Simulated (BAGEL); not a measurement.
# C4H3F (SMILES FC=C1C=C1) at B3LYP/6-31G(d) (density fitting with qzvpp-jkfit, spherical functions)

Aim: the energy change on altering one bond length of C4H3F at B3LYP/6-31G* (density fitting with qzvpp-jkfit, spherical functions), from 2 runs. 

The results are computed with BAGEL 1.2.2.

1 further run of the same task is left out (set aside as unsound or not needed).

## Step 1: The structure to begin with

C4H3F has 8 atoms, charge 0, and is taken as a singlet. As SMILES, `FC=C1C=C1`. The shape is that of a GFN2-xTB optimisation.

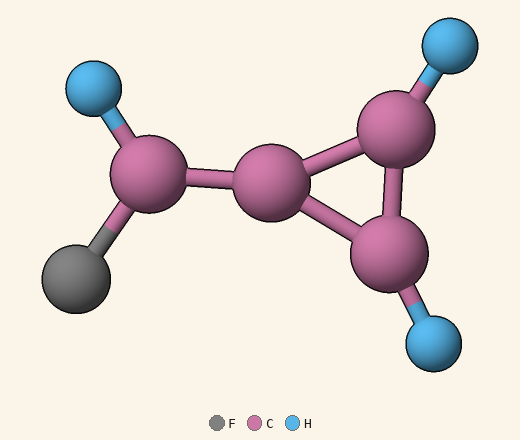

The structure, seen from a chosen angle (fluorine grey, carbon pink, hydrogen blue).

## Step 2: A single-point energy at B3LYP/6-31G(d) (density fitting with qzvpp-jkfit, spherical functions)

calc.json reads:

```json
{ "bagel" : [

{
  "title" : "molecule",
  "basis" : "6-31gs.json",
  "df_basis" : "qzvpp-jkfit",
  "angstrom" : true,
  "geometry" : [
    { "atom" : "F", "xyz" : [      -1.149720,       1.069900,       1.833800 ] },
    { "atom" : "C", "xyz" : [      -0.142360,       1.087190,       0.911680 ] },
    { "atom" : "C", "xyz" : [       0.014090,       0.106820,       0.063210 ] },
    { "atom" : "C", "xyz" : [       0.691620,      -0.551450,      -1.037450 ] },
    { "atom" : "C", "xyz" : [      -0.348830,      -1.175830,      -0.519340 ] },
    { "atom" : "H", "xyz" : [       0.461380,       1.975730,       0.988570 ] },
    { "atom" : "H", "xyz" : [       1.485380,      -0.506950,      -1.741700 ] },
    { "atom" : "H", "xyz" : [      -1.011570,      -2.005410,      -0.498770 ] }
  ]
},

{
  "title" : "ks",
  "xc_func" : "b3lyp"
},

{
  "title" : "print",
  "file" : "orbitals.molden",
  "orbitals" : true
}

]}
```

The basis set 6-31G* is read from a file made from the Basis Set Exchange's data (not shown).

Started as:

```sh
$ BAGEL_NUM_THREADS=1 BAGEL calc.json > calc.out
```

The log of the run:

```text
* using 1 threads per process

  ===============================================================
  ===============================================================

  *** Geometry ***

  { "atom" : "F", "xyz" : [     -2.172656,      2.021818,      3.465380 ] },
  { "atom" : "C", "xyz" : [     -0.269021,      2.054491,      1.722826 ] },
  { "atom" : "C", "xyz" : [      0.026626,      0.201861,      0.119450 ] },
  { "atom" : "C", "xyz" : [      1.306972,     -1.042089,     -1.960496 ] },
  { "atom" : "C", "xyz" : [     -0.659193,     -2.221997,     -0.981410 ] },
  { "atom" : "H", "xyz" : [      0.871882,      3.733589,      1.868127 ] },
  { "atom" : "H", "xyz" : [      2.806961,     -0.957997,     -3.291336 ] },
  { "atom" : "H", "xyz" : [     -1.911590,     -3.789676,     -0.942539 ] },

  Number of auxiliary basis functions:      431

  Since a DF basis is specified, we compute 2- and 3-index integrals:
    o Being stored without compression. Storage requirement is 0.020 GB

  Number of basis functions:       76
  Number of electrons      :       36

    * METHOD: MOLECULE                             0.16

  *** Kohn-Sham DFT ***

    * Removing 14240 points whose weight is below 1.00e-10
    * Grid points: 105008

  === Nuclear Repulsion ===
   143.2477396210

       - DIIS with orbital gradients will be used.

  === KS iteration (b3lyp / 6-31gs.json) ===
      0       -220.76240006          0.15187661           0.27
      1       -177.64804745          0.18606577           0.27
      2       -168.89646495          0.19133129           0.26
      3       -225.52573979          0.23240522           0.26
      4       -246.50920785          0.10478105           0.27
      5       -252.88596194          0.04425715           0.27
      6       -253.62542377          0.02710429           0.27
      7       -253.71980754          0.02250454           0.26
      8       -253.91704840          0.00235232           0.26
      9       -253.91832566          0.00142638           0.26
     10       -253.91908076          0.00020917           0.26
     11       -253.91909224          0.00010189           0.26
     12       -253.91909596          0.00002867           0.26
     13       -253.91909607          0.00002244           0.26
     14       -253.91909628          0.00000344           0.26
     15       -253.91909628          0.00000193           0.26
     16       -253.91909628          0.00000056           0.26
     17       -253.91909628          0.00000036           0.26
     18       -253.91909628          0.00000011           0.26
     19       -253.91909628          0.00000003           0.26
     20       -253.91909628          0.00000001           0.26
     21       -253.91909628          0.00000001           0.26
    * SCF iteration converged.

    * Permanent dipole moment:
           (   -0.512715,     0.581401,     0.892320) a.u.

    * METHOD: KS                                   6.24

    * METHOD: PRINT                                0.01

  ===============================================================
```

Run time: 6.6 s. Hardware: 1 thread of Arm Neoverse V2, shared host; peak memory 0.37 GiB.

## Step 3: The distorted shape, same level

input.json reads:

```json
{ "bagel" : [

{
  "title" : "molecule",
  "basis" : "6-31gs.json",
  "df_basis" : "qzvpp-jkfit",
  "angstrom" : "true",
  "geometry" : [
    { "atom" : "F", "xyz" : [      -1.874215,       0.003642,       1.741531 ] },
    { "atom" : "C", "xyz" : [      -0.866855,       0.020932,       0.819411 ] },
    { "atom" : "C", "xyz" : [      -0.710405,      -0.959438,      -0.029059 ] },
    { "atom" : "C", "xyz" : [      -0.032875,      -1.617708,      -1.129719 ] },
    { "atom" : "C", "xyz" : [      -1.073325,      -2.242088,      -0.611609 ] },
    { "atom" : "H", "xyz" : [       0.461380,       1.975730,       0.988570 ] },
    { "atom" : "H", "xyz" : [       0.760885,      -1.573208,      -1.833969 ] },
    { "atom" : "H", "xyz" : [      -1.736065,      -3.071668,      -0.591039 ] }
  ]
},

{
  "title" : "ks",
  "xc_func" : "b3lyp",
  "charge" : 0
},

{
  "title" : "print",
  "file" : "orbitals.molden",
  "orbitals" : "true"
}

]}
```

The basis set 6-31G* is read from a file made from the Basis Set Exchange's data (not shown).

Started as:

```sh
$ BAGEL_NUM_THREADS=1 BAGEL input.json > input.out
```

The log of the run:

```text
* using 1 threads per process

  ===============================================================
  ===============================================================

  *** Geometry ***

  { "atom" : "F", "xyz" : [     -3.541753,      0.006882,      3.291017 ] },
  { "atom" : "C", "xyz" : [     -1.638119,      0.039556,      1.548462 ] },
  { "atom" : "C", "xyz" : [     -1.342471,     -1.813075,     -0.054914 ] },
  { "atom" : "C", "xyz" : [     -0.062125,     -3.057025,     -2.134860 ] },
  { "atom" : "C", "xyz" : [     -2.028290,     -4.236932,     -1.155774 ] },
  { "atom" : "H", "xyz" : [      0.871882,      3.733589,      1.868127 ] },
  { "atom" : "H", "xyz" : [      1.437864,     -2.972932,     -3.465699 ] },
  { "atom" : "H", "xyz" : [     -3.280687,     -5.804611,     -1.116902 ] },

  Number of auxiliary basis functions:      431

  Since a DF basis is specified, we compute 2- and 3-index integrals:
    o Being stored without compression. Storage requirement is 0.020 GB

  Number of basis functions:       76
  Number of electrons      :       36

    * METHOD: MOLECULE                             0.16

  *** Kohn-Sham DFT ***

    * Removing 13212 points whose weight is below 1.00e-10
    * Grid points: 106036

  === Nuclear Repulsion ===
   139.7889358987

       - DIIS with orbital gradients will be used.

  === KS iteration (b3lyp / 6-31gs.json) ===
      0       -220.32796422          0.15086926           0.29
      1       -187.21283474          0.18212430           0.28
      2       -167.26434393          0.18853606           0.28
      3       -218.80642605          0.23142643           0.28
      4       -241.32323460          0.13960064           0.28
      5       -250.50488576          0.07271208           0.28
      6       -251.02536739          0.07257248           0.27
      7       -225.36772347          0.17418965           0.27
      8       -253.47603364          0.02380516           0.27
      9       -253.41476362          0.03091359           0.27
     10       -253.72558625          0.00488918           0.27
     11       -253.72425669          0.00488116           0.27
     12       -253.73625838          0.00123386           0.27
     13       -253.73662154          0.00076011           0.27
     14       -253.73681291          0.00020108           0.27
     15       -253.73680396          0.00024264           0.27
     16       -253.73683404          0.00002639           0.27
     17       -253.73683388          0.00003383           0.27
     18       -253.73683443          0.00000684           0.27
     19       -253.73683444          0.00000524           0.27
     20       -253.73683445          0.00000225           0.27
     21       -253.73683445          0.00000022           0.27
     22       -253.73683445          0.00000015           0.27
     23       -253.73683445          0.00000007           0.27
     24       -253.73683445          0.00000004           0.27
     25       -253.73683445          0.00000002           0.27
     26       -253.73683445          0.00000001           0.28
     27       -253.73683445          0.00000000           0.28
    * SCF iteration converged.

    * Permanent dipole moment:
           (   -0.173381,     1.158155,     0.991156) a.u.

    * METHOD: KS                                   8.12

    * METHOD: PRINT                                0.01

  ===============================================================
```

Run time: 8.7 s. Hardware: 1 thread of Arm Neoverse V2, shared host; peak memory 0.38 GiB.

## Step 4: Results

Level: B3LYP/6-31G* (density fitting with qzvpp-jkfit, spherical functions).

```
                                                         quantity          value
                                        first shape: total energy  -253.91910 Eh
                                       first shape: dipole moment         3.00 D
                                         first shape: HOMO energy       -5.37 eV
                                         first shape: LUMO energy       -0.53 eV
                                       first shape: HOMO–LUMO gap        4.84 eV
                                    distorted shape: total energy  -253.73683 Eh
                                   distorted shape: dipole moment         3.90 D
                                     distorted shape: HOMO energy       -5.82 eV
                                     distorted shape: LUMO energy       -3.13 eV
                                   distorted shape: HOMO–LUMO gap        2.68 eV
energy change with the C2–H6 bond stretched from 1.077 to 2.369 Å       4.960 eV
```

In words: One bond (distorted shape) is far stretched, which a spin-restricted single reference describes badly; a broken-symmetry solution may lie lower. With the C2–H6 bond stretched from 1.077 to 2.369 Å the energy rises by 4.96 eV (479 kJ/mol). The first shape isn't relaxed at this level, so the change isn't measured from a minimum. A restricted reference can't describe the breaking bond well at this length.
